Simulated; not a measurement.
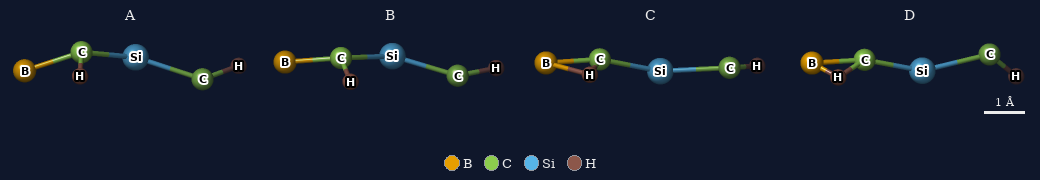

4 geometries from one relaxation of C₂H₂BSi (charge +1), in shuffled order. Style: ball-and-stick. Shown at a tilt.



All numbers below come from RKS PBE-D4/def2-SVP. Settings: force threshold 0.03 eV/Å; at most 250 steps.

Put them in the order of the run, from the start to the converged end.

Answer. D, C, A, B. They are steps 0, 3, 5, 13, at +709.1 kJ/mol, +84.9 kJ/mol, +30.9 kJ/mol relative to the last. An H atom moves most after the best rigid fit: 0.92 Å. By element the largest moves are H 0.92 Å, C 0.62 Å, B 0.60 Å, Si 0.54 Å. Among the contacts that change: B–H 0.812 → 2.153 Å, C–Si 1.651 → 1.786 Å, B–C 1.390 → 1.465 Å, C–H 1.060 → 1.118 Å. Bonds break, among them: B–H (0.81 → 2.15 Å). Bond angles that change, for instance: B–C–H 35.6° → 112.2°, B–C–Si 163.9° → 122.0°, Si–C–H 140.4° → 114.6°. Among other motions, groups turn about C–Si by about 25°. The energy falls by 709.1 kJ/mol in 10 accepted moves (13 points after the start). The largest force component goes from 29 to 0.0066 eV/Å. The line search rejected the trial steps at points 8, 10, 12 of the run, counted from 0.

The run behind this (6 atoms in its input) took 25 s of wall time on 2 threads of Arm Neoverse V1. Launch command: `dft run in.yaml --threads 2 --pin off --events-out ev --progress --plain --max-ram 4352MiB`. The host was shared, so the time is rough. The program was a development build.
